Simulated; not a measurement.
# Li on Al(100): change of the work function, part 2 of 5

How does Li on the bridge site change the work function of Al(100) as the layer fills?

Plane-wave DFT, PBEsol, built-in PAW (the session's first sound run).

So far, work function, upper face (eV): step 2 (the clean slab) 4.37.

## 3. Adsorbate added, k-mesh 4×4×1, coverage 0.111 ML

System of this step: Li/Al(100). The cell holds 37 atoms: 36 Al and 1 Li. Its edges and angles: a = 8.591 Å, b = 8.591 Å, c = 26.349 Å, α = 90.0°, β = 90.0°, γ = 90.0°. Vacuum lies along c.

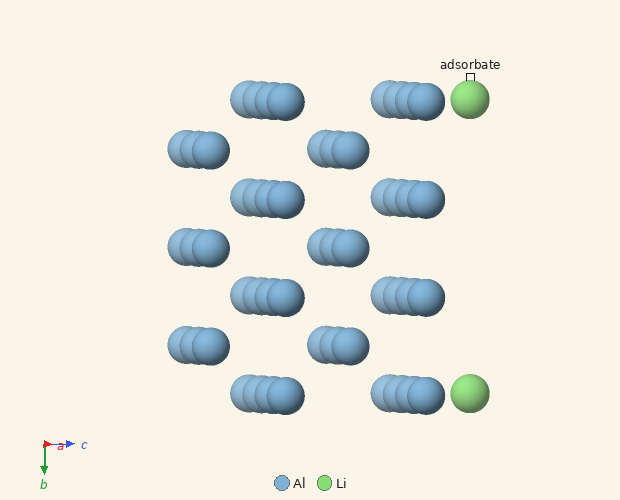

The cell of this step (aluminium light blue, lithium green). Some periodic images of atoms are drawn too.

The clean slab as it ended is repeated in the plane and the adsorbate is set on one face; the cell's size fixes the coverage, and the k-mesh shrinks with it to keep the sampling density about even. Adsorbate and upper layers relax, since the dipole depends on the height.

Input file input.yaml:

```yaml
crystal:
  lattice:
    - [8.5913473914, 0.0, 0.0]
    - [0.0, 8.5913473914, 0.0]
    - [0.0, 0.0, 26.3493997763]
  atoms:
    - { symbol: Al, position: [0.1666666667, 0.1666666667, 0.3415637577] }
    - { symbol: Al, position: [0.0, 0.0, 0.4184156031] }
    - { symbol: Al, position: [0.1666666667, 0.1666666667, 0.4975698961] }
    - { symbol: Al, position: [0.0, 0.0, 0.575416046] }
    - { symbol: Al, position: [0.1666666667, 0.5, 0.3415637577] }
    - { symbol: Al, position: [0.0, 0.3333333333, 0.4184156031] }
    - { symbol: Al, position: [0.1666666667, 0.5, 0.4975698961] }
    - { symbol: Al, position: [0.0, 0.3333333333, 0.575416046] }
    - { symbol: Al, position: [0.1666666667, 0.8333333333, 0.3415637577] }
    - { symbol: Al, position: [0.0, 0.6666666667, 0.4184156031] }
    - { symbol: Al, position: [0.1666666667, 0.8333333333, 0.4975698961] }
    - { symbol: Al, position: [0.0, 0.6666666667, 0.575416046] }
    - { symbol: Al, position: [0.5, 0.1666666667, 0.3415637577] }
    - { symbol: Al, position: [0.3333333333, 0.0, 0.4184156031] }
    - { symbol: Al, position: [0.5, 0.1666666667, 0.4975698961] }
    - { symbol: Al, position: [0.3333333333, 0.0, 0.575416046] }
    - { symbol: Al, position: [0.5, 0.5, 0.3415637577] }
    - { symbol: Al, position: [0.3333333333, 0.3333333333, 0.4184156031] }
    - { symbol: Al, position: [0.5, 0.5, 0.4975698961] }
    - { symbol: Al, position: [0.3333333333, 0.3333333333, 0.575416046] }
    - { symbol: Al, position: [0.5, 0.8333333333, 0.3415637577] }
    - { symbol: Al, position: [0.3333333333, 0.6666666667, 0.4184156031] }
    - { symbol: Al, position: [0.5, 0.8333333333, 0.4975698961] }
    - { symbol: Al, position: [0.3333333333, 0.6666666667, 0.575416046] }
    - { symbol: Al, position: [0.8333333333, 0.1666666667, 0.3415637577] }
    - { symbol: Al, position: [0.6666666667, 0.0, 0.4184156031] }
    - { symbol: Al, position: [0.8333333333, 0.1666666667, 0.4975698961] }
    - { symbol: Al, position: [0.6666666667, 0.0, 0.575416046] }
    - { symbol: Al, position: [0.8333333333, 0.5, 0.3415637577] }
    - { symbol: Al, position: [0.6666666667, 0.3333333333, 0.4184156031] }
    - { symbol: Al, position: [0.8333333333, 0.5, 0.4975698961] }
    - { symbol: Al, position: [0.6666666667, 0.3333333333, 0.575416046] }
    - { symbol: Al, position: [0.8333333333, 0.8333333333, 0.3415637577] }
    - { symbol: Al, position: [0.6666666667, 0.6666666667, 0.4184156031] }
    - { symbol: Al, position: [0.8333333333, 0.8333333333, 0.4975698961] }
    - { symbol: Al, position: [0.6666666667, 0.6666666667, 0.575416046] }
    - { symbol: Li, position: [0.1666666667, 0.0, 0.6584362423] }
kpoints:
  mp_grid: { grid: [4, 4, 1] }
hamiltonian:
  xc: pbesol
scf:
  occupations: { method: fermi_dirac, width: 0.1 }
  convergence: { dr2_threshold: 1.0e-08 }
efield:
  axis: 3
  dipole_correction: true
  ramp_position: 0.97
  ramp_width: 0.06
relax:
  f_tol: 0.02
  max_steps: 60
  constraints:
    - { sites: [0, 1, 4, 5, 8, 9, 12, 13, 16, 17, 20, 21, 24, 25, 28, 29, 32, 33] }
output:
  bader: true
  write_potential: true
  write_density: true
  volumetric_format: npy
```

Run with:

```bash
dft run input.yaml --threads 4 --pin off --max-ram 6144MiB --backend cpu --events-out ev --progress --plain --runs-dir out
```

Numbers of over 12 decimals in the logs are rounded to 6 here.

The program printed:

```text
[...]
Crystal: 37 atoms, lattice volume = 1944.882 Å³
Basis set: ecut = 420 eV, 38089 PW (Γ), exchange–correlation on 120×120×360 points (8 copies of the dense FFT grid, shifted against one another)
Bands: 93, of which v1, the nominal top of the filled ones, is band 56 counted from 1 (55 counted from 0)
Symmetry: 4 space group operations
[...]
k-points: 9 of 16
[...]
SCF iter   1: F=—  HF=-19076.905319 eV  |F-HF|=—  |Δ(HF+E_count)|=         —  Δρ=1.34e-3  dr2=4.25e-1  ethr=1.77e-3  p=0.424 e·Å  D=3.95e-2 V/Å  ΔV_dip=-1.04 eV  dr2_dipole=3.14e-2  V_vac-E_F(+/−)=3.17/4.21 eV  ⟨swp⟩=16.3  Hψ=5805  notcnv=0  defer=8
[...]
SCF iter   8: F=-19076.889688 eV  HF=-19076.889688 eV  |F-HF|=1.16e-8  |Δ(HF+E_count)|=   1.05e-7  Δρ=2.18e-7  dr2=5.48e-9  ethr=9.01e-12  p=0.553 e·Å  D=5.15e-2 V/Å  ΔV_dip=-1.36 eV  dr2_dipole=2.34e-13  V_vac-E_F(+/−)=3.00/4.36 eV  ⟨swp⟩=10.7  Hψ=5297  notcnv=0
SCF 1 converged in 8 iterations: F = -19076.889688 eV  dr2 = 5.48e-9
[...]
relax step   1: F+E_penalty+E_count = -19076.88968848 eV  Δ(F+E_penalty+E_count) = +0.000e0 eV  max|allowed force component| = 4.020e-1 eV/Å  Δτ_max = 0.0000 Å  (8 SCF iters, accepted)
[...]
SCF iter   8: F=-19077.051782 eV  HF=-19077.051782 eV  |F-HF|=1.53e-8  |Δ(HF+E_count)|=   6.08e-8  Δρ=2.48e-7  dr2=6.60e-9  ethr=9.01e-12  p=0.563 e·Å  D=5.23e-2 V/Å  ΔV_dip=-1.38 eV  dr2_dipole=1.11e-11  V_vac-E_F(+/−)=2.98/4.36 eV  ⟨swp⟩=10.7  Hψ=5576  notcnv=0
SCF 2 converged in 8 iterations: F = -19077.051782 eV  dr2 = 6.60e-9
[...]
relax step   2: F+E_penalty+E_count = -19077.05178223 eV  Δ(F+E_penalty+E_count) = -1.621e-1 eV  max|allowed force component| = 1.375e-1 eV/Å  Δτ_max = 0.1938 Å  (8 SCF iters, accepted)
SCF iter   1: F=—  HF=-19077.060988 eV  |F-HF|=—  |Δ(HF+E_count)|=         —  Δρ=6.19e-4  dr2=3.58e-2  ethr=9.41e-4  p=0.563 e·Å  D=5.23e-2 V/Å  ΔV_dip=-1.38 eV  dr2_dipole=1.59e-4  V_vac-E_F(+/−)=2.99/4.37 eV  ⟨swp⟩=5.3  Hψ=2053  notcnv=0  defer=23
[...]
SCF iter   7: F=-19077.062114 eV  HF=-19077.062114 eV  |F-HF|=1.50e-8  |Δ(HF+E_count)|=   1.22e-7  Δρ=2.53e-7  dr2=3.82e-9  ethr=9.01e-12  p=0.529 e·Å  D=4.92e-2 V/Å  ΔV_dip=-1.30 eV  dr2_dipole=2.59e-10  V_vac-E_F(+/−)=3.06/4.36 eV  ⟨swp⟩=9.1  Hψ=5678  notcnv=0
SCF 3 converged in 7 iterations: F = -19077.062114 eV  dr2 = 3.82e-9
relax step   3: F+E_penalty+E_count = -19077.06211447 eV  Δ(F+E_penalty+E_count) = -1.033e-2 eV  max|allowed force component| = 1.827e-2 eV/Å  Δτ_max = 0.1017 Å  (7 SCF iters, accepted)
NSCF: frozen V_eff on 9 k-points
[...]
SCF converged after 7 iterations
Free energy (F): -19077.062114 eV
[...]
Internal energy: -19076.526512 eV  (E = F + TS)
E sigma→0 (E₀):  -19076.794313 eV
Entropy (-TS):   -0.535603 eV (-14.476 meV/atom)
Fermi energy:    -0.078149 eV
Dipole field:    D = 0.049228 V/Å  (p = 0.529103 e·Å, saw-weighted, corrected)
Work function:   Φ+ = 3.0647 eV   Φ− = 4.3618 eV
[...]
--- Forces (eV/Å), atoms counted from 1 ---
  atom   1  Al     0.00000000     0.01156174     0.00473665
  atom   2  Al    -0.01745683     0.00000000     0.01208951
  atom   3  Al     0.00000000     0.00064346    -0.00341941
  atom   4  Al    -0.00538815     0.00000000     0.00169280
  atom   5  Al     0.00000000     0.00000000     0.00251207
  atom   6  Al    -0.00690105     0.02601157    -0.00293500
  atom   7  Al     0.00000000     0.00000000     0.00113936
  atom   8  Al     0.00293106    -0.01326601     0.00844360
  atom   9  Al     0.00000000    -0.01156174     0.00473665
  atom  10  Al    -0.00690105    -0.02601157    -0.00293500
  atom  11  Al     0.00000000    -0.00064346    -0.00341941
  atom  12  Al     0.00293106     0.01326601     0.00844360
  atom  13  Al     0.00103252     0.00645403    -0.00491680
  atom  14  Al     0.01745683     0.00000000     0.01208951
  atom  15  Al    -0.00345483     0.00044441     0.00204882
  atom  16  Al     0.00538815     0.00000000     0.00169280
  atom  17  Al     0.00083933     0.00000000     0.00068084
  atom  18  Al     0.00690105     0.02601157    -0.00293500
  atom  19  Al    -0.00327434     0.00000000     0.00025562
  atom  20  Al    -0.00293106    -0.01326601     0.00844360
  atom  21  Al     0.00103252    -0.00645403    -0.00491680
  atom  22  Al     0.00690105    -0.02601157    -0.00293500
  atom  23  Al    -0.00345483    -0.00044441     0.00204882
  atom  24  Al    -0.00293106     0.01326601     0.00844360
  atom  25  Al    -0.00103252     0.00645403    -0.00491680
  atom  26  Al     0.00000000     0.00000000     0.00074264
  atom  27  Al     0.00345483     0.00044441     0.00204882
  atom  28  Al     0.00000000     0.00000000     0.00282923
  atom  29  Al    -0.00083933     0.00000000     0.00068084
  atom  30  Al     0.00000000     0.05703236    -0.04518637
  atom  31  Al     0.00327434     0.00000000     0.00025562
  atom  32  Al     0.00000000    -0.00113991     0.01112068
  atom  33  Al    -0.00103252    -0.00645403    -0.00491680
  atom  34  Al     0.00000000    -0.05703236    -0.04518637
  atom  35  Al     0.00345483    -0.00044441     0.00204882
  atom  36  Al     0.00000000     0.00113991     0.01112068
  atom  37  Li     0.00000000     0.00000000     0.01826627
  max |Σ_I F_I| component: 7.32e-6 eV/Å
--- Band table (eV; the first three rows and the last of 9) ---
  k-point 0: bands = [... 52 lower, -0.3732, -0.3661, -0.2948, -0.2806, -0.2648, -0.2130, -0.2008, -0.1953, ... 33 higher]
  k-point 1: bands = [... 52 lower, -0.6494, -0.1718, -0.1400, 0.1344, 0.1509, 0.3359, 0.3366, 0.3846, ... 33 higher]
  k-point 2: bands = [... 52 lower, -0.9909, -0.1085, -0.0649, 0.1013, 0.1795, 0.2392, 0.2605, 0.8621, ... 33 higher]
  k-point 8: bands = [... 52 lower, 0.1644, 0.2205, 0.3007, 0.3578, 0.4088, 0.4131, 0.4208, 0.4249, ... 33 higher]
--- Relaxed structure (3 steps of the walk, 3 accepted, 0 SCFs on fresh bases) ---
  F+E_penalty+E_count = -19077.06211447 eV   max|allowed force component| = 1.827e-2 eV/Å
  atoms:
    - { symbol: Al, position: [0.166667, 0.166667, 0.3415637577] }
    - { symbol: Al, position: [1.6666659794015235e-11, 0.0, 0.4184156031] }
    - { symbol: Al, position: [0.166667, 0.168166, 0.493453] }
    - { symbol: Al, position: [-0.00532202, 0.0, 0.566473] }
    - { symbol: Al, position: [0.166667, 0.5, 0.3415637577] }
    - { symbol: Al, position: [1.6666659794015235e-11, 0.3333333333, 0.4184156031] }
    - { symbol: Al, position: [0.166667, 0.5, 0.494443] }
    - { symbol: Al, position: [0.00027566, 0.332725, 0.571382] }
    - { symbol: Al, position: [0.166667, 0.8333333333, 0.3415637577] }
    - { symbol: Al, position: [1.6666659794015235e-11, 0.6666666667, 0.4184156031] }
    - { symbol: Al, position: [0.166667, 0.831834, 0.493453] }
    - { symbol: Al, position: [0.00027566, 0.667275, 0.571382] }
    - { symbol: Al, position: [0.500000, 0.166667, 0.3415637577] }
    - { symbol: Al, position: [0.333333, 0.0, 0.4184156031] }
    - { symbol: Al, position: [0.500879, 0.168692, 0.493368] }
    - { symbol: Al, position: [0.338655, 0.0, 0.566473] }
    - { symbol: Al, position: [0.500000, 0.5, 0.3415637577] }
    - { symbol: Al, position: [0.333333, 0.3333333333, 0.4184156031] }
    - { symbol: Al, position: [0.499874, 0.5, 0.494131] }
    - { symbol: Al, position: [0.333058, 0.332725, 0.571382] }
    - { symbol: Al, position: [0.500000, 0.8333333333, 0.3415637577] }
    - { symbol: Al, position: [0.333333, 0.6666666667, 0.4184156031] }
    - { symbol: Al, position: [0.500879, 0.831308, 0.493368] }
    - { symbol: Al, position: [0.333058, 0.667275, 0.571382] }
    - { symbol: Al, position: [0.833333, 0.166667, 0.3415637577] }
    - { symbol: Al, position: [0.666667, 0.0, 0.4184156031] }
    - { symbol: Al, position: [0.832455, 0.168692, 0.493368] }
    - { symbol: Al, position: [0.666667, 0.0, 0.569872] }
    - { symbol: Al, position: [0.833333, 0.5, 0.3415637577] }
    - { symbol: Al, position: [0.666667, 0.3333333333, 0.4184156031] }
    - { symbol: Al, position: [0.833460, 0.5, 0.494131] }
    - { symbol: Al, position: [0.666667, 0.333673, 0.570711] }
    - { symbol: Al, position: [0.833333, 0.8333333333, 0.3415637577] }
    - { symbol: Al, position: [0.666667, 0.6666666667, 0.4184156031] }
    - { symbol: Al, position: [0.832455, 0.831308, 0.493368] }
    - { symbol: Al, position: [0.666667, 0.666327, 0.570711] }
    - { symbol: Li, position: [0.166667, 0.0, 0.650893] }
--- Bader charges: 37 sites ---
  site symbol  charge [e]  shift [e]
     0     Al      0.0188     0.0000
     1     Al     -0.0172     0.0000
     2     Al     -0.0263     0.0000
     3     Al     -0.3163     0.0002
     4     Al      0.0209     0.0000
     5     Al     -0.0151     0.0000
     6     Al     -0.0175     0.0000
     7     Al     -0.0210     0.0000
     8     Al      0.0188     0.0000
     9     Al     -0.0151     0.0000
    10     Al     -0.0263     0.0000
    11     Al     -0.0210     0.0000
    12     Al      0.0166     0.0000
    13     Al     -0.0172     0.0000
    14     Al     -0.0117     0.0000
    15     Al     -0.3163     0.0002
    16     Al      0.0156     0.0000
    17     Al     -0.0151     0.0000
    18     Al     -0.0151     0.0000
    19     Al     -0.0210     0.0000
    20     Al      0.0166     0.0000
    21     Al     -0.0151     0.0000
    22     Al     -0.0117     0.0000
    23     Al     -0.0210     0.0000
    24     Al      0.0166     0.0000
    25     Al     -0.0140     0.0000
    26     Al     -0.0117     0.0000
    27     Al     -0.0102     0.0000
    28     Al      0.0156     0.0000
    29     Al     -0.0132     0.0000
    30     Al     -0.0151     0.0000
    31     Al     -0.0080     0.0000
    32     Al      0.0166     0.0000
    33     Al     -0.0132     0.0000
    34     Al     -0.0117     0.0000
    35     Al     -0.0080     0.0000
    36     Li      0.8698     0.0005
  estimated error of the sums over rays = 3.6e-4 e
```

It took 2.9 min on 4 threads of Arm Neoverse V2, shared host; peak memory 3.8 GiB.

Relaxation path:

```tsv
step	energy less that of the first step (eV)	largest force component (eV/Å)
1	0.0000	0.4020
2	-0.1621	0.1375
3	-0.1724	0.0183
```

Forces are held to the 4 operations that the run works with; a distortion that breaks them can't arise in this run.

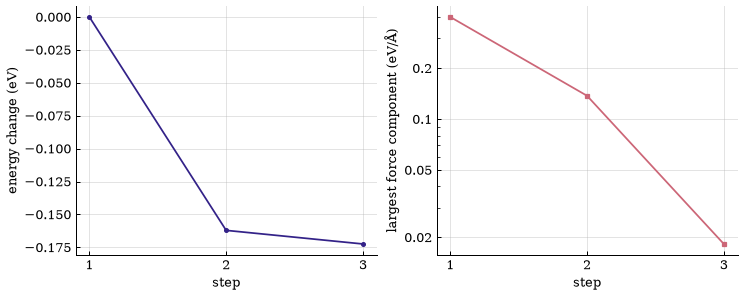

Energy and largest force along the relaxation.

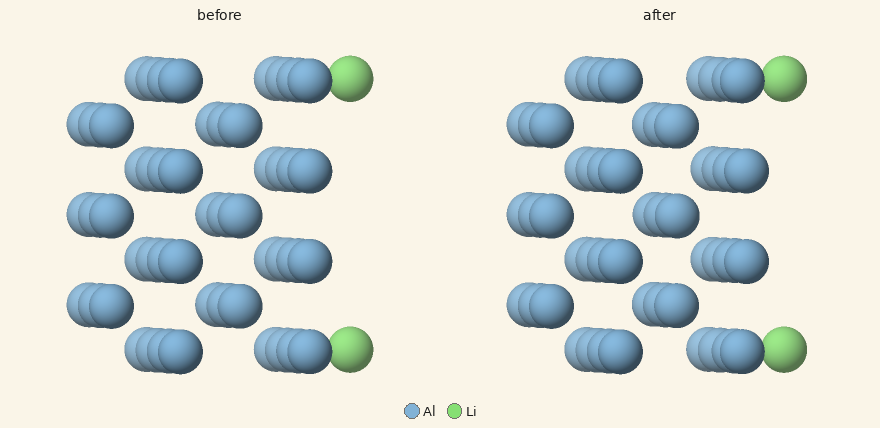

The structure before and after the relaxation, drawn at the same scale.

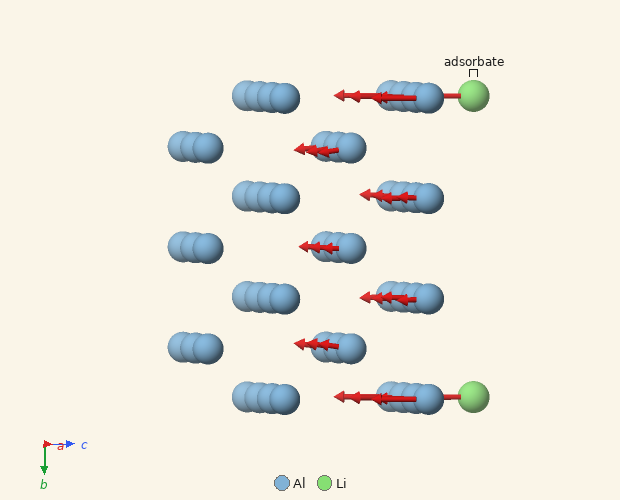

Displacements in the relaxation, exaggerated; the longest in the cell stands for 0.24 Å. Some periodic images of atoms are drawn too.

The atoms that moved most (Å):

```tsv
atom	dx	dy	dz	length
Al4	-0.046	0.000	-0.236	0.240
Al16	0.046	0.000	-0.236	0.240
Li37	0.000	0.000	-0.199	0.199
Al28	0.000	0.000	-0.146	0.146
Al32	0.000	0.003	-0.124	0.124
Al36	0.000	-0.003	-0.124	0.124
Al15	0.008	0.017	-0.111	0.112
Al27	-0.008	0.017	-0.111	0.112
```

The relaxed structure:

```cif
data_structure
_symmetry_space_group_name_H-M 'P 1'
_symmetry_Int_Tables_number 1
_cell_length_a 8.5913
_cell_length_b 8.5913
_cell_length_c 26.3494
_cell_angle_alpha 90.000
_cell_angle_beta 90.000
_cell_angle_gamma 90.000
_cell_volume 1944.88
loop_
_atom_site_label
_atom_site_type_symbol
_atom_site_fract_x
_atom_site_fract_y
_atom_site_fract_z
_atom_site_occupancy
Al1 Al 0.16667 0.16667 0.34156 1
Al2 Al 0.00000 0.00000 0.41842 1
Al3 Al 0.16667 0.16817 0.49345 1
Al4 Al 0.99468 0.00000 0.56647 1
Al5 Al 0.16667 0.50000 0.34156 1
Al6 Al 0.00000 0.33333 0.41842 1
Al7 Al 0.16667 0.50000 0.49444 1
Al8 Al 0.00028 0.33273 0.57138 1
Al9 Al 0.16667 0.83333 0.34156 1
Al10 Al 0.00000 0.66667 0.41842 1
Al11 Al 0.16667 0.83183 0.49345 1
Al12 Al 0.00028 0.66727 0.57138 1
Al13 Al 0.50000 0.16667 0.34156 1
Al14 Al 0.33333 0.00000 0.41842 1
Al15 Al 0.50088 0.16869 0.49337 1
Al16 Al 0.33866 0.00000 0.56647 1
Al17 Al 0.50000 0.50000 0.34156 1
Al18 Al 0.33333 0.33333 0.41842 1
Al19 Al 0.49987 0.50000 0.49413 1
Al20 Al 0.33306 0.33273 0.57138 1
Al21 Al 0.50000 0.83333 0.34156 1
Al22 Al 0.33333 0.66667 0.41842 1
Al23 Al 0.50088 0.83131 0.49337 1
Al24 Al 0.33306 0.66727 0.57138 1
Al25 Al 0.83333 0.16667 0.34156 1
Al26 Al 0.66667 0.00000 0.41842 1
Al27 Al 0.83245 0.16869 0.49337 1
Al28 Al 0.66667 0.00000 0.56987 1
Al29 Al 0.83333 0.50000 0.34156 1
Al30 Al 0.66667 0.33333 0.41842 1
Al31 Al 0.83346 0.50000 0.49413 1
Al32 Al 0.66667 0.33367 0.57071 1
Al33 Al 0.83333 0.83333 0.34156 1
Al34 Al 0.66667 0.66667 0.41842 1
Al35 Al 0.83245 0.83131 0.49337 1
Al36 Al 0.66667 0.66633 0.57071 1
Li37 Li 0.16667 0.00000 0.65089 1
```

This step gave:

```yaml
energy_at_zero_smearing: -19076.7943 eV
work_function_upper_face: 3.065 eV
work_function_lower_face: 4.362 eV
dipole_along_the_normal: 0.5291 e·Å
step_between_the_vacuum_levels: -1.297 eV
```

Running mean over 2.025 Å of the planar mean; the ramp of the sawtooth is left out. The electron's electrostatic potential energy less the Fermi level by z:

```tsv
z (Å)	electron's electrostatic potential energy less the Fermi level (eV)
4	4.36
5	4.36
6	4.30
7	3.56
8	-0.499
9	-4.18
10	-4.55
11	-4.60
12	-4.71
13	-4.62
14	-4.62
15	-4.22
16	-0.894
17	2.50
18	2.91
19	3.05
20	3.06
21	3.06
22	3.06
23	3.06
```

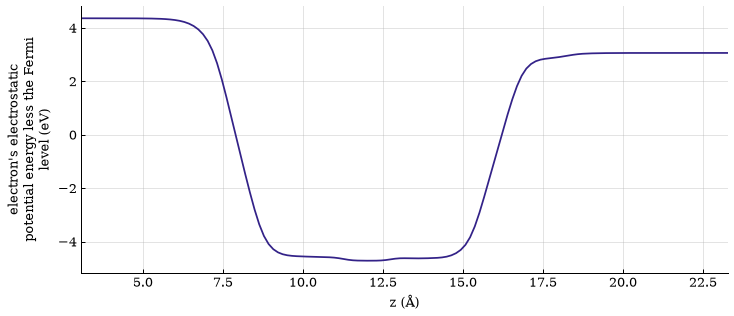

Electron's electrostatic potential energy less the Fermi level, plotted against z.

The relaxation took 3 steps and lowered the energy by 0.17 eV; the largest force on the free atoms ends at 0.018 eV/Å.

The covered face has 3.06 eV, -1.31 eV against the clean one; the bare back face has moved by -0.02 eV, a measure of how thin the slab is.

(Part 2 of 5 ends here.)

[Logs are printed without paths, hosts, clocks, repeated set-up lines and the standing remarks that a program may print on its own settings, such as how far it seeks lower states.]

[Hosts, paths, dates, database ids (printed as entryN), source tags and the programs' standing remarks are cut or masked in the printed files.]

[Maps of the electrostatic potential energy from the program leave out the sawtooth potential of an applied field or a dipole correction, so their vacuum need not be flat; planar profiles and work functions include it.]
